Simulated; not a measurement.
**Th3N4 (R-3m): a single-point run**

The task is a single-point run on Th3N4 (R-3m). The structure is shown as the input types it.

Program: an electronic-structure code. Level of theory: DFT PBE, scalar-relativistic, plane waves, PAW. These are calculated values, not measurements.

**1. Starting point**

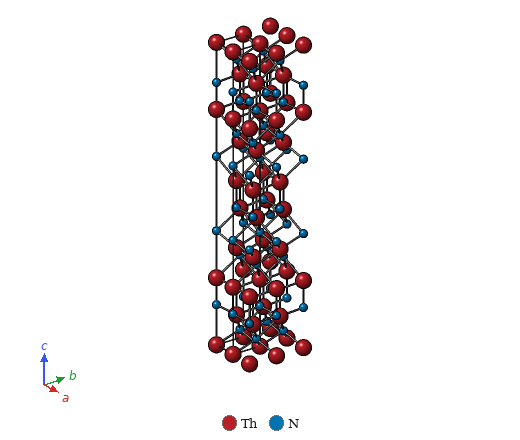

The starting structure, seen slightly off an axis (thorium red, nitrogen blue). 2×2×1 cells are drawn. Atoms on the faces are drawn again on the opposite ones. The cell drawn here is the conventional one, which holds 3 of the cells typed in the input.

Coordinates:

```cif
data_structure
_symmetry_space_group_name_H-M 'R-3m:H'
_symmetry_Int_Tables_number 166
_cell_length_a 3.8787
_cell_length_b 3.8787
_cell_length_c 27.4808
_cell_angle_alpha 90.000
_cell_angle_beta 90.000
_cell_angle_gamma 120.000
_cell_volume 358.04
loop_
_atom_site_label
_atom_site_type_symbol
_atom_site_symmetry_multiplicity
_atom_site_Wyckoff_symbol
_atom_site_fract_x
_atom_site_fract_y
_atom_site_fract_z
_atom_site_occupancy
Th1 Th 3 a 0.00000 0.00000 0.00000 1
Th2 Th 6 c 0.33333 0.66667 0.88853 1
N1 N 6 c 0.33333 0.66667 0.79925 1
N2 N 6 c 0.66667 0.33333 0.71027 1
```

**2. The run**

Input file input.yaml:

```yaml
crystal:
  lattice:
    - [1.939347691789, 1.119682911907, 9.1602673281]
    - [-1.939347691789, 1.119682911907, 9.1602673281]
    - [0.0, -2.239365823813, 9.1602673281]
  atoms:
    - { symbol: Th, position: [0.0, 0.0, 0.0] }
    - { symbol: Th, position: [0.2218589691, 0.2218589691, 0.2218589691] }
    - { symbol: Th, position: [0.7781410309, 0.7781410309, 0.7781410309] }
    - { symbol: "N", position: [0.1325869385, 0.1325869385, 0.1325869385] }
    - { symbol: "N", position: [0.8674130615, 0.8674130615, 0.8674130615] }
    - { symbol: "N", position: [0.3769354801, 0.3769354801, 0.3769354801] }
    - { symbol: "N", position: [0.6230645199, 0.6230645199, 0.6230645199] }
basis:
  ecutwfc: 420
  ecutrho_ratio: 4
kpoints:
  mp_grid: { grid: [8, 8, 8] }
hamiltonian:
  xc: pbe
scf:
  occupations: { method: gaussian, width: 0.05 }
  max_iter: 60
output:
  forces: true
  stress: true
total_charge: 10
```

Run with:

```
$ dft run input.yaml --threads 4 --pin off --max-ram 6144MiB --backend cpu --events-out ev --progress --plain --runs-dir out
```

What happens when this is run?

The run converged and reported no error. It gives a pressure of 92 GPa and a largest force of 2.8 eV/Å, which is large and calls for a look at the input.

In the input, total_charge is 10. With this charge the calculation describes a differently charged system.

Run again and compare: delete total_charge (the default then holds).

A run of the calculation behind this (7 atoms in its input) took 6.5 s of wall time on 4 threads of Arm Neoverse V2. The host was shared, and the program was a development build.
